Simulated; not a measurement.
# Stretching a chain: linear Y chain

Runs of a linear Y chain, by PBE; each point is a run of its own.

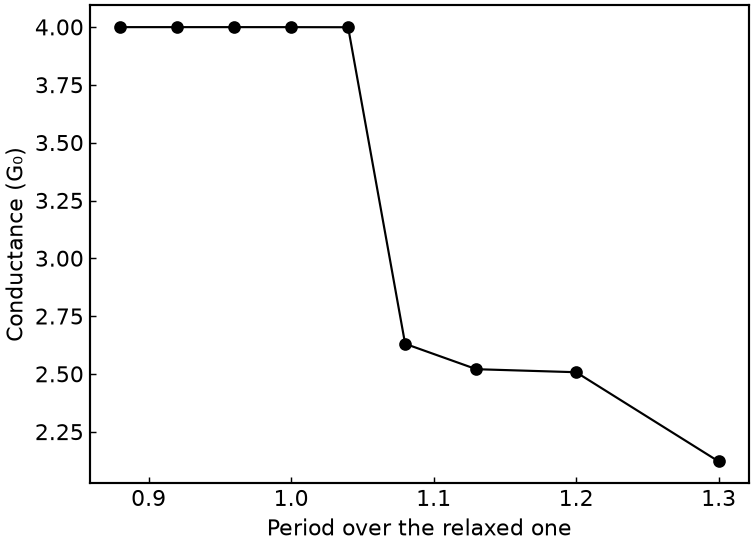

At the relaxed period the conductance is 4.00 G₀; squeezed to 0.88 of it the chain has 4.00 and drawn out to 1.30 it has 2.12. The sizes of the chain's magnetic moments add up to 0.0 μB a cell at 0.88 and 1.4 at 1.3. They change most between 1.04 and 1.08, from 0.0 to 1.6 μB, where the conductance goes from 4.00 to 2.63 G₀; runs started from other moments may change elsewhere. The atoms stay evenly spaced along the axis here, where a real chain might bend, pair up or break. The values count the open channels of a perfect chain, without contacts. Thermal smearing or an odd number of channels over both spins keeps some of them from being whole numbers.

Unless a measurement is named, the values are calculated.

Wall times in the study that this comes from, which may hold more runs than are used here (SCF and transmission, PBE, spin-polarised, Y, 1 atom, cutoff 420 eV), all on 4 threads of Arm Neoverse V2, shared host:

| k-mesh | wall time |
| --- | --- |
| 1×1×31 | 31 s |
| 1×1×30 | 27 s |
| 1×1×28 | 20 s |
| 1×1×27 | 19 s |
| 1×1×26 | 20 s |
| 1×1×25 | 20 s |
| 1×1×24 | 27 s |
| 1×1×23 | 24 s |
| 1×1×21 | 20 s |
